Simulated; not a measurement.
# F4HSi (doublet): what the fields show

Input file:

```
crystal:
  periodic: [false, false, false]
  atoms:
    - {symbol: F, position_ang: [-0.841227, -0.818438, 0.662125]}
    - {symbol: Si, position_ang: [0.517255, 0.134532, -0.096408]}
    - {symbol: F, position_ang: [0.126869, -0.060865, -1.611239]}
    - {symbol: F, position_ang: [0.063489, 1.580732, 0.337128]}
    - {symbol: F, position_ang: [2.099599, 0.100235, -0.016097]}
    - {symbol: H, position_ang: [-1.965985, -0.936097, 0.724392]}
basis:
  gaussian: {orbitals: def2-TZVPP}
magnetization: {spin_polarized: true, initial_magnetization: 1}
hamiltonian: {xc: pbe0, dispersion: d4}
output: {orbitals: {seedname: orbitals}}
```

Run with:

```sh
dft run in.yaml --threads 8 --pin off --events-out ev --progress --plain --max-ram 19148MiB
```

A transition-state structure; geometry: PBE0-D4/def2-TZVP.

The calculation used UKS PBE0-D4/def2-TZVPP.

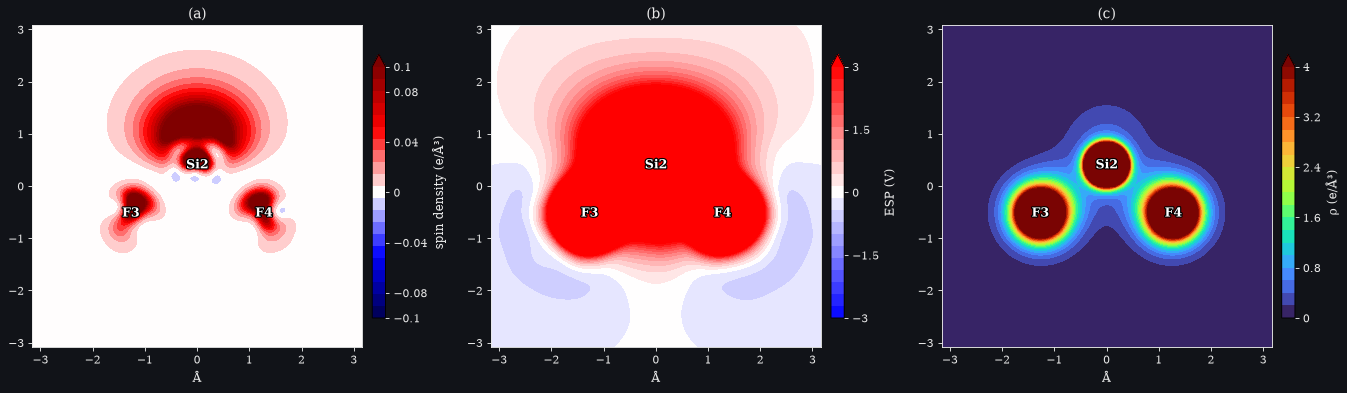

Figure 1. (a) spin density (α minus β); (b) molecular electrostatic potential; (c) electron density on the plane of atoms F3, Si2 and F4.

> Interpret the plot.

The section cuts through Si and F sites. Si–F (1.58 Å): ρ at the midpoint is about 1.2 e/Å³. The unpaired spin (1 electron) lies mostly on H6 (about 0.4), Si2 (about 0.4) and F1 (about 0.1), in electrons by Hirshfeld's partition. In this plane, outside the dense part of the molecule, the potential is most negative (−0.6 V) near F3 and F4.

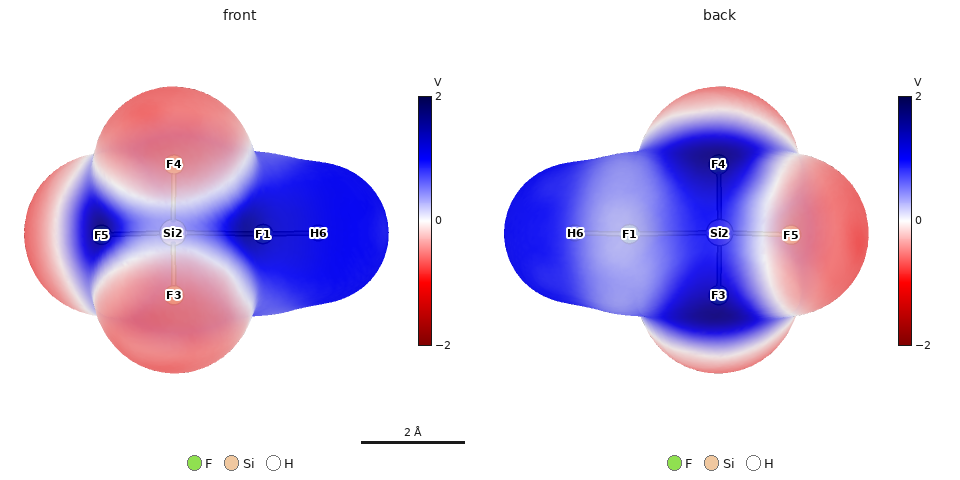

Figure 2. The molecular electrostatic potential painted on the density surface at 0.002 e/bohr³, seen from the front and from behind; the colour scale runs from red (negative) to blue (positive).

> Where is the surface potential most negative and most positive?

The most negative region (about −0.6 V) lies over F4 and F5, the most positive (about +1.6 V) over Si2.

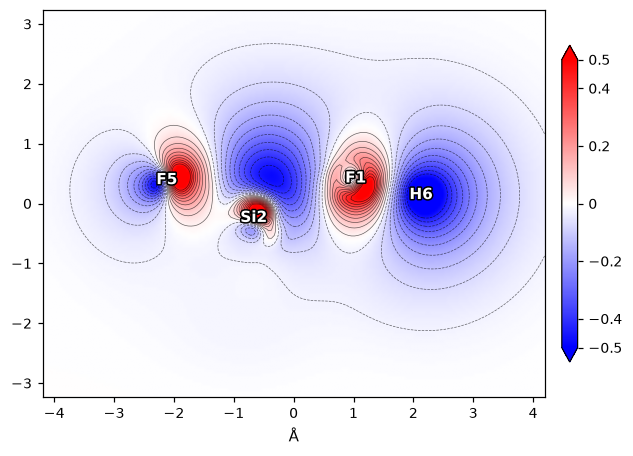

Figure 3. The HOMO (α) on the plane of atoms F1, Si2 and F5 (values in Å⁻³ᐟ²; the overall sign is arbitrary).

> Describe this orbital and give its energy.

By Hirshfeld shares it lies mainly on H6 (about 35 %), Si2 (about 35 %), F1 (about 15 %) and F5 (about 5 %). Its energy is −5.51 eV.

Timing: the PBE0-D4/def2-TZVPP run behind this (6 atoms in its input) took 1.4 s on 8 threads of Arm Neoverse V1. The host was shared, and the program was a development build.
